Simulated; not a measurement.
# B9HN9Cl: the cost of one run

Program: an electronic-structure code. Level of theory: DFT LDA, plane waves, PAW, scalar-relativistic, no spin polarisation. These are calculated values, not measurements.

## (1) The starting structure

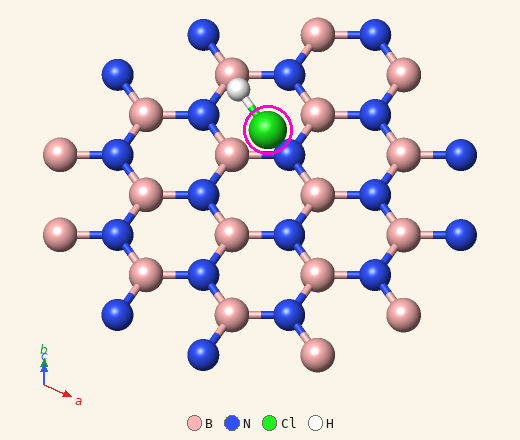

Start, viewed from above, slightly tilted; boron pink, nitrogen blue, chlorine green, hydrogen white. Each atom of the cell is drawn once, at one copy chosen for all pictures, so bonds across the cell's faces may be missing, with copies of the slab's atoms added to fill out the patch. Ringed: Cl19.

As a file:

```xyz
20
Lattice="7.5300 0.0000 0.0000 -3.7650 6.5212 0.0000 0.0000 0.0000 12.0000" Properties=species:S:1:pos:R:3 pbc="T T T"
B     0.0000    0.0000    1.0000
N     1.2550    0.7246    1.0000
B    -1.2550    2.1737    1.0000
N     0.0000    2.8983    1.0000
B    -2.5100    4.3474    1.0000
N    -1.2550    5.0720    1.0000
B     2.5100    0.0000    1.0000
N     3.7650    0.7246    1.0000
B     1.2550    2.1737    1.0000
N     2.5100    2.8983    1.0000
B     0.0000    4.3474    1.0000
N     1.2550    5.0720    1.0000
B     5.0200    0.0000    1.0000
N     6.2750    0.7246    1.0000
B     3.7650    2.1737    1.0000
N     5.0200    2.8983    1.0000
B     2.5100    4.3474    1.0000
N     3.7650    5.0720    1.0000
Cl    3.7663    3.9838    3.3600
H     2.6504    4.4252    3.8100
```

## (2) End point A

Contents of input.yaml:

```yaml
crystal:
  lattice:
    - [7.53, 0.0, 0.0]
    - [-3.765, 6.521171, 0.0]
    - [0.0, 0.0, 12.0]
  atoms:
    - { symbol: B, position: [0.0, 0.0, 0.0833333] }
    - { symbol: "N", position: [0.2222222, 0.1111111, 0.0833333] }
    - { symbol: B, position: [0.0, 0.3333333, 0.0833333] }
    - { symbol: "N", position: [0.2222222, 0.4444444, 0.0833333] }
    - { symbol: B, position: [0.0, 0.6666667, 0.0833333] }
    - { symbol: "N", position: [0.2222222, 0.7777778, 0.0833333] }
    - { symbol: B, position: [0.3333333, 0.0, 0.0833333] }
    - { symbol: "N", position: [0.5555556, 0.1111111, 0.0833333] }
    - { symbol: B, position: [0.3333333, 0.3333333, 0.0833333] }
    - { symbol: "N", position: [0.5555556, 0.4444444, 0.0833333] }
    - { symbol: B, position: [0.3333333, 0.6666667, 0.0833333] }
    - { symbol: "N", position: [0.5555556, 0.7777778, 0.0833333] }
    - { symbol: B, position: [0.6666667, 0.0, 0.0833333] }
    - { symbol: "N", position: [0.8888889, 0.1111111, 0.0833333] }
    - { symbol: B, position: [0.6666667, 0.3333333, 0.0833333] }
    - { symbol: "N", position: [0.8888889, 0.4444444, 0.0833333] }
    - { symbol: B, position: [0.6666667, 0.6666667, 0.0833333] }
    - { symbol: "N", position: [0.8888889, 0.7777778, 0.0833333] }
    - { symbol: Cl, position: [0.8056219, 0.6109007, 0.28] }
    - { symbol: H, position: [0.6912766, 0.6785891, 0.3175] }
basis:
  ecutwfc: 420.0
kpoints:
  mp_grid: { grid: [2, 2, 1] }
hamiltonian:
  xc: lda
scf:
  occupations: { method: gaussian, width: 0.02 }
  lower_state_search: "off"
relax:
  f_tol: 0.03
  max_steps: 60
  adjacent_minimum: "off"
```

Run with:

```bash
> dft run input.yaml --threads 1 --pin off --max-ram 3072MiB --backend cpu --events-out ev --progress --plain --runs-dir out
```

**Question.** How long does this run take on 1 thread of Arm Neoverse V1, shared host, and how much memory does it need?

About 2.5 min, with a peak of 0.62 GiB.
